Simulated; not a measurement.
Single-point calculation, with input and output: H$_{2}$O

H$_{2}$O, computed with BHLYP/pcseg-1, RKS, dispersion D3(BJ)-ATM.

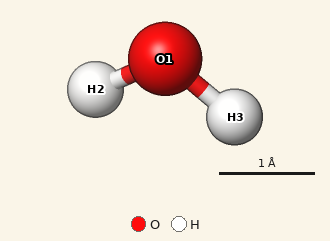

Fig. 1: The structure as given in the input (ball-and-stick view, seen at a tilt; atoms are numbered from 1 in the order of the input).

Input file:
```yaml
crystal:
  periodic: [false, false, false]
  atoms:
    - {symbol: O, position_ang: [-0.557090, 1.175330, -0.089910]}
    - {symbol: H, position_ang: [0.193960, 1.627950, -0.483780]}
    - {symbol: H, position_ang: [-1.256740, 1.821380, 0.025190]}
basis:
  gaussian: {orbitals: pcseg-1.json}
hamiltonian: {xc: {name: BHLYP}, dispersion: d3bjatm}
```

Run on 1 thread of Intel Xeon @ 2.50GHz (Skylake/Cascade Lake), 189 GiB of memory available, shared host.

Command:
```bash
dft run in.yaml --threads 1 --pin off --max-ram 2610MiB --events-out events.jsonl --progress --plain --runs-dir runs
```

Log:
```
Functional definition: BHLYP
  name "BHLYP"
  parameter a = 0.5
  exchange = (1 - a)*b88_x + a*exact_x
  correlation = lyp_c
259 factors; their error is unknown
mean field evaluation 1: about -2075.0511 eV, gradient 4.2e1 eV
mean field evaluation 2: about -2074.8130 eV, gradient 4.4e1 eV
mean field evaluation 4: about -2077.9851 eV, gradient 1.5e-1 eV
mean field evaluation 8: about -2078.0045 eV, gradient 6.8e-3 eV
mean field -2078.00453387 eV, -76.3652580976 hartree, gradient 6.2e-5 eV, S^2 0.000000; 0 other end points of the search recorded, 0 dependent functions left out
reference -2078.00461100 eV, -76.3652609323 hartree; 5, 5 occupied and 19, 19 virtual orbitals, 259 factors
Total energy: -2078.01574930 eV, -76.3656702572 hartree
```

Key numbers:

| quantity | value |
| --- | --- |
| outcome | converged |
| total energy | −76.365670 hartree |
| SCF energy | −76.365261 hartree |
| dispersion energy | −0.000409 hartree |
| basis functions | 24 |
| SCF solution under orbital rotations | stable |
| wall time | 0.72 s |
| peak memory | 0.08 GiB |
